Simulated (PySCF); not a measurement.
CH9ClO2Si3

The calculation's input:

```
{"job": {"kind": "uv", "xc": "B3LYP", "basis": "def2-SVPD", "nstates": 8, "ntriplets": 3}, "charge": 0, "multiplicity": 1}
C      1.994442     1.423109     0.169700
O      1.052304     0.414907    -0.038612
Si     1.279607    -1.036343    -0.732227
O     -0.188216    -1.693412    -0.676838
Si    -1.746567    -1.439307    -0.267888
Si    -1.886507     0.636137     0.726323
Cl    -3.823993     0.953286     1.294608
H      2.362199     1.811694    -0.782856
H      1.509653     2.226389     0.724537
H      2.846094     1.049670     0.742714
H      1.665593    -0.910465    -2.133891
H      2.170315    -1.879382     0.057923
H     -2.056885    -2.590004     0.590825
H     -2.471187    -1.589259    -1.537996
H     -1.128801     0.831264     1.969605
H     -1.585649     1.800660    -0.117338
```

Run with:

```sh
OMP_NUM_THREADS=1 python probes_run.py task.json out
```

Geometry: GFN2-xTB.

All numbers below come from B3LYP/def2-SVPD, SCF density, gas phase in PySCF.

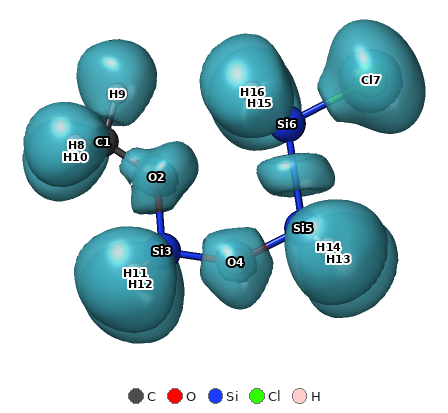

Figure 1. Isosurface of the electron localisation function at 0.75 (cyan), seen across its widest extent. Only the valence region is drawn (cores and ρ < 0.01 e/Å³ removed).

### What do the ELF domains correspond to?

The surface consists of one region between bonded Si–Si atoms (shared pairs), nine regions around hydrogen nuclei, one region on Cl in which the atom's valence shell and bonds are merged, one region on O in which the atom's valence shell and bonds are merged and one region wrapped around O (its lone pairs, merged into a ring or cap).


C–O (1.40 Å): the ELF peaks at about 0.90 between the atoms: a polar covalent bond. Si–O (1.61 Å): the ELF peaks at about 0.85 between the atoms; a polar covalent bond.

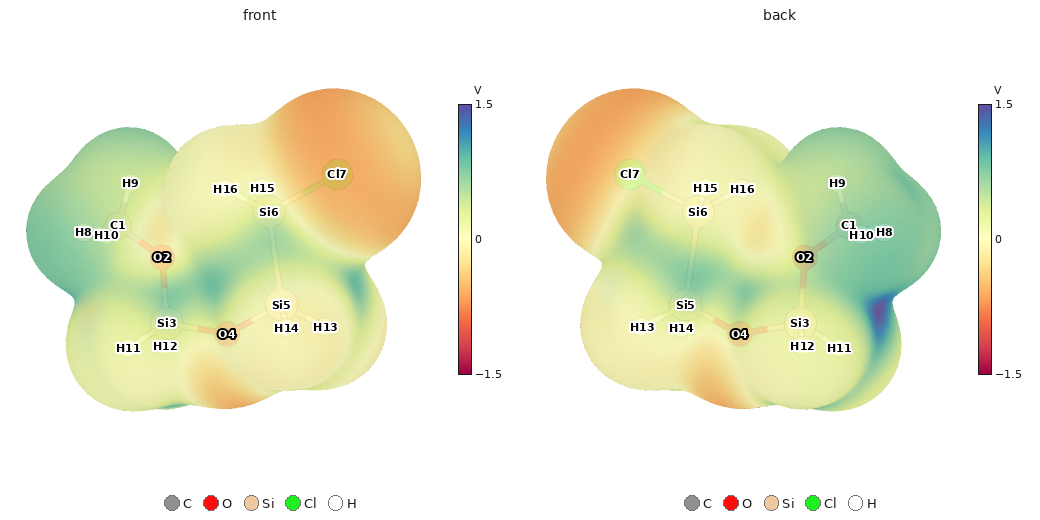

Figure 2. The electrostatic potential painted on the density surface at 0.001 e/bohr³, seen from the front and from behind; red is negative and blue positive.

### Describe the electrostatic potential map.

The most negative region (about −0.6 V) lies over Cl7, the most positive (about +1.3 V) over Si3.

### What dipole moment does the calculation give?

Its dipole moment is 3.22 D.

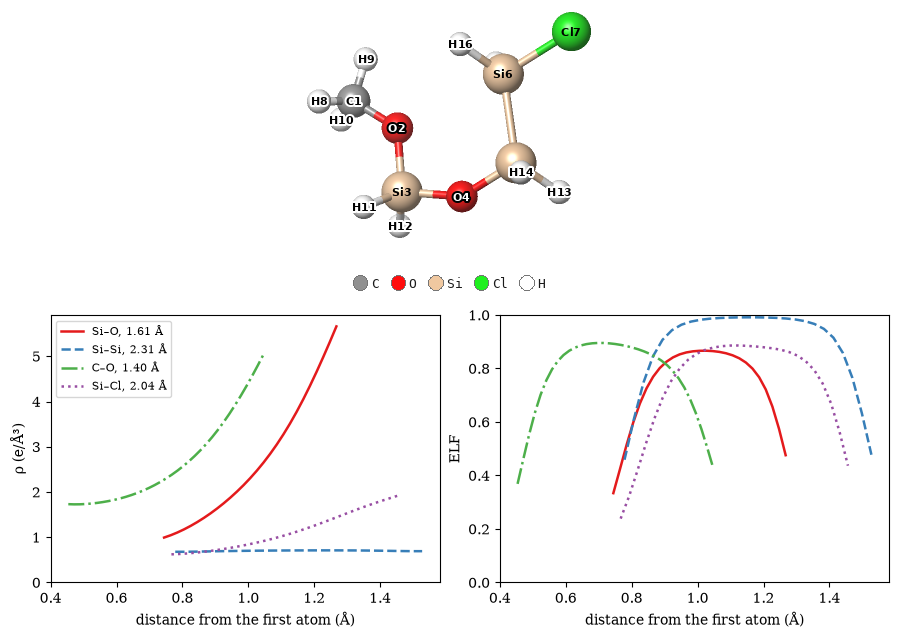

Figure 3. Electron density and electron localisation function along straight lines between neighbouring atoms. The curves leave out the atomic cores. The structure is drawn too.

### What can be read from the curves?

Si–O (1.61 Å): ρ is about 1.2 e/Å³ halfway; the ELF peaks at about 0.85 between the atoms; a polar covalent bond.
Si–Si (2.31 Å): the density is about 0.71 e/Å³ at the midpoint; the ELF peaks at about 1 between the atoms; localised, covalent bonding.
C–O (1.40 Å): ρ at the midpoint is about 2.1 e/Å³, with its minimum of 1.7 e/Å³ about 0.5 Å from C; the ELF peaks at about 0.90 between the atoms, as expected for a shared but strongly polarised pair.
Si–Cl (2.04 Å): ρ is about 0.88 e/Å³ halfway; the ELF peaks at about 0.90 between the atoms (a shared but strongly polarised pair).

Run time: the TDDFT B3LYP/def2-SVPD run behind this (16 atoms in its input) needed 1.8 min of wall time on one thread of Arm Neoverse N1, with a peak memory of 0.95 GiB. The host was shared, so the time is rough.
